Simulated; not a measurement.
**GeH3: geometry relaxation**

The run: geometry relaxation of GeH3, multiplicity 2. Method and program: r2SCAN/def2-SVP, UKS.

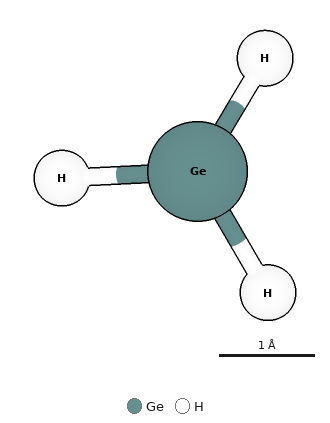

**Figure 1.** The structure as given in the input (ball-and-stick view, seen on its broad side). Sticks mark near contacts. Bond lengths as drawn: Ge–H 1.54 Å.

Input file:
```yaml
basis:
  gaussian: {orbitals: def2-SVP}
crystal:
  periodic: [false, false, false]
  atoms:
    - {symbol: Ge, position_ang: [0.501100, 0.959800, -0.093300]}
    - {symbol: H, position_ang: [0.225700, 1.522500, -1.499900]}
    - {symbol: H, position_ang: [-0.144000, 1.926400, 0.916800]}
    - {symbol: H, position_ang: [2.023700, 0.997300, 0.133100]}
magnetization: {spin_polarized: true, initial_magnetization: 1}
hamiltonian: {xc: r2scan}
relax: {}
```

Machine: 1 thread of Arm Neoverse V1, 24 GiB of memory available, shared host.

Command:
```bash
dft run run.yaml --threads 1 --pin off --max-ram 3480MiB --events-out events.jsonl --progress --plain --runs-dir runs
```

What the program printed:
```
The last accepted step is kept in runs//last_step.txt (removed where the run ends without a failure and the disk answers)
Functional definition: r2SCAN
  name "r2SCAN"
  parameter k0 = 0.174
  parameter k1 = 0.065
  parameter a1 = 4.9479
  exchange = r2scan_x(k0 = k0, k1 = k1, a1 = a1)
  correlation = r2scan_c
525 factors; their error is unknown
mean field evaluation 1: about -56557.7869 eV, gradient 1.1e1 eV
mean field evaluation 2: about -56557.9990 eV, gradient 1.0e1 eV
mean field evaluation 4: about -56558.2390 eV, gradient 2.3e-1 eV
mean field evaluation 8: about -56558.2068 eV, gradient 6.7e-3 eV
mean field -56558.20677867 eV, -2078.4757625866 hartree, gradient 8.4e-5 eV, S^2 0.752702; 0 other end points of the search recorded, 0 dependent functions left out
the calculation of the forces begins
reference -56558.20678778 eV, -2078.4757629213 hartree; 18, 17 occupied and 29, 30 virtual orbitals, 525 factors
relax step   1: F+E_penalty+E_count = -56558.20677867 eV  Δ(F+E_penalty+E_count) = +0.000e0 eV  max|allowed force component| = 4.474e-1 eV/Å  Δτ_max = 0.0000 Å  (25 SCF iters, accepted)
these checks for a lower state are left out or cut short: starts, cluster_reference, orbital_swaps, neighbouring_geometries, increment
525 factors; their error is unknown
mean field evaluation 16: about -56558.2300 eV, gradient 3.9e-2 eV
mean field -56558.23002200 eV, -2078.4766167632 hartree, gradient 1.0e-5 eV, S^2 0.753305; 0 other end points of the search recorded, 0 dependent functions left out
the calculation of the forces begins
reference -56558.23003115 eV, -2078.4766170994 hartree; 18, 17 occupied and 29, 30 virtual orbitals, 525 factors
relax step   2: F+E_penalty+E_count = -56558.23002200 eV  Δ(F+E_penalty+E_count) = -2.324e-2 eV  max|allowed force component| = 1.865e-1 eV/Å  Δτ_max = 0.0891 Å  (28 SCF iters, accepted)
these checks for a lower state are left out or cut short: starts, cluster_reference, orbital_swaps, neighbouring_geometries, increment
525 factors; their error is unknown
mean field -56558.23462305 eV, -2078.4767858489 hartree, gradient 1.3e-5 eV, S^2 0.753149; 0 other end points of the search recorded, 0 dependent functions left out
the calculation of the forces begins
reference -56558.23463219 eV, -2078.4767861848 hartree; 18, 17 occupied and 29, 30 virtual orbitals, 525 factors
relax step   3: F+E_penalty+E_count = -56558.23462305 eV  Δ(F+E_penalty+E_count) = -4.601e-3 eV  max|allowed force component| = 5.363e-2 eV/Å  Δτ_max = 0.0183 Å  (26 SCF iters, accepted)
these checks for a lower state are left out or cut short: starts, cluster_reference, orbital_swaps, neighbouring_geometries, increment
525 factors; their error is unknown
mean field -56558.23489580 eV, -2078.4767958723 hartree, gradient 6.1e-5 eV, S^2 0.753157; 0 other end points of the search recorded, 0 dependent functions left out
the calculation of the forces begins
reference -56558.23490494 eV, -2078.4767962082 hartree; 18, 17 occupied and 29, 30 virtual orbitals, 525 factors
relax step   4: F+E_penalty+E_count = -56558.23489580 eV  Δ(F+E_penalty+E_count) = -2.728e-4 eV  max|allowed force component| = 1.373e-2 eV/Å  Δτ_max = 0.0028 Å  (21 SCF iters, accepted)
these checks for a lower state are left out or cut short: starts, cluster_reference, orbital_swaps, neighbouring_geometries, increment
525 factors; their error is unknown
mean field evaluation 32: about -56558.2349 eV, gradient 2.8e-5 eV
mean field -56558.23491039 eV, -2078.4767964084 hartree, gradient 3.4e-5 eV, S^2 0.753170; 0 other end points of the search recorded, 0 dependent functions left out
the calculation of the forces begins
reference -56558.23491953 eV, -2078.4767967443 hartree; 18, 17 occupied and 29, 30 virtual orbitals, 525 factors
relax step   5: F+E_penalty+E_count = -56558.23491039 eV  Δ(F+E_penalty+E_count) = -1.459e-5 eV  max|allowed force component| = 2.128e-4 eV/Å  Δτ_max = 0.0014 Å  (20 SCF iters, accepted)
```

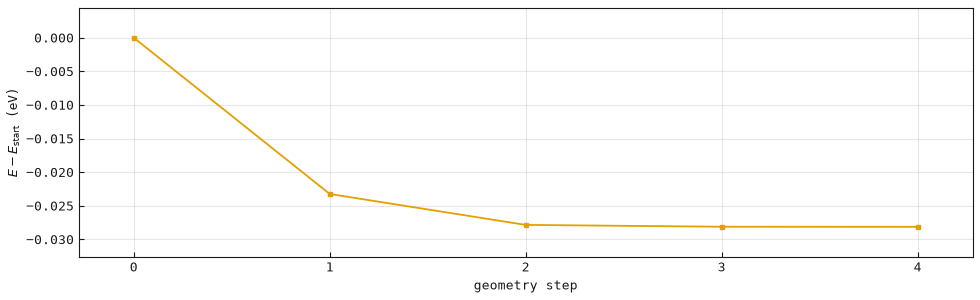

**Figure 2.** Progress of the relaxation, step by step (the first geometry is step 0 here and step 1 in the log).

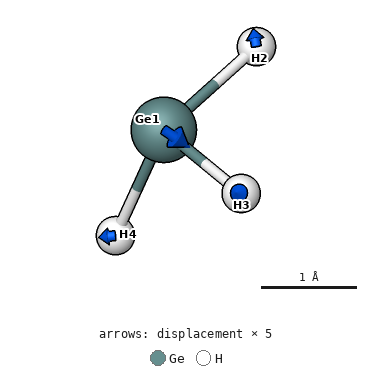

**Figure 3.** The starting structure with the displacements as blue arrows, magnified 5 times (ball-and-stick view, seen at a tilt). The two geometries are laid on each other by the best rigid fit. The energy falls by 0.028 eV in 4 geometry steps. Largest force component: 0.45 eV/Å at the start, 0.00021 eV/Å at the end. The atom that moves furthest after the best rigid fit is Ge1 (0.073 Å). By element the largest moves are Ge 0.073 Å, H 0.041 Å. Among the angles that change: H2–Ge1–H3 107.2° → 111.2°, H2–Ge1–H4 107.6° → 111.2°. (Atoms are counted from 1 in the order of the input.)

```
525 factors; their error is unknown
mean field -56558.23491039 eV, -2078.4767964084 hartree, gradient 3.4e-5 eV, S^2 0.753170; 1 other end points of the search recorded, 0 dependent functions left out
the calculation of the forces begins
reference -56558.23491953 eV, -2078.4767967443 hartree; 18, 17 occupied and 29, 30 virtual orbitals, 525 factors
Total energy: -56558.23491953 eV, -2078.4767967443 hartree
Atom 0 at     0.525532     1.027677    -0.100994 Å, force    -0.000213    -0.000025    -0.000056 eV/Å
Atom 1 at     0.208444     1.499696    -1.529621 Å, force     0.000011     0.000002     0.000014 eV/Å
Atom 2 at    -0.170111     1.913403     0.945855 Å, force     0.000003     0.000017     0.000011 eV/Å
Atom 3 at     2.042635     0.965224     0.141461 Å, force     0.000199     0.000006     0.000031 eV/Å
Dipole moment:     0.000161     0.000404    -0.000046 e Å
```

Trajectory as extended XYZ (Å, eV, eV/Å), 5 frames, from step=1 to step=5:
```
4
Properties=species:S:1:pos:R:3:forces:R:3 step=1 energy=-56558.20678
Ge    0.5011    0.9598   -0.0933    0.1596   0.4474  -0.0519
H     0.2257    1.5225   -1.4999   -0.0888  -0.1503  -0.1037
H    -0.1440    1.9264    0.9168   -0.1223  -0.1129   0.1164
H     2.0237    0.9973    0.1331    0.0514  -0.1842   0.0391
4
Properties=species:S:1:pos:R:3:forces:R:3 step=2 energy=-56558.23002
Ge    0.5308    1.0432   -0.1028    0.0071   0.0129  -0.0012
H     0.2016    1.4946   -1.5464    0.0588  -0.0079   0.1865
H    -0.1817    1.9135    0.9606    0.1096  -0.0637  -0.1484
H     2.0558    0.9547    0.1453   -0.1755   0.0587  -0.0369
4
Properties=species:S:1:pos:R:3:forces:R:3 step=3 energy=-56558.23462
Ge    0.5249    1.0260   -0.1008    0.0164   0.0451  -0.0052
H     0.2077    1.5003   -1.5324    0.0117  -0.0165   0.0521
H    -0.1716    1.9149    0.9480    0.0255  -0.0315  -0.0382
H     2.0455    0.9648    0.1420   -0.0536   0.0029  -0.0087
4
Properties=species:S:1:pos:R:3:forces:R:3 step=4 energy=-56558.23490
Ge    0.5250    1.0264   -0.1009    0.0051   0.0137  -0.0015
H     0.2086    1.5001   -1.5298    0.0008  -0.0048   0.0080
H    -0.1700    1.9139    0.9459    0.0029  -0.0070  -0.0054
H     2.0429    0.9656    0.1414   -0.0089  -0.0019  -0.0010
4
Properties=species:S:1:pos:R:3:forces:R:3 step=5 energy=-56558.23491
Ge    0.5255    1.0277   -0.1010   -0.0002   0.0000  -0.0001
H     0.2084    1.4997   -1.5296    0.0000   0.0000   0.0000
H    -0.1701    1.9134    0.9459    0.0000   0.0000   0.0000
H     2.0426    0.9652    0.1415    0.0002   0.0000   0.0000
```

Results in brief:

```tsv
quantity	value
outcome	converged
total energy	−2078.476797 hartree
basis functions	47
largest force	0.000 eV/Å
⟨S²⟩	0.753
SCF solution under orbital rotations	stable
dipole moment	0.00 D
wall time	12 s
peak memory	0.11 GiB
```
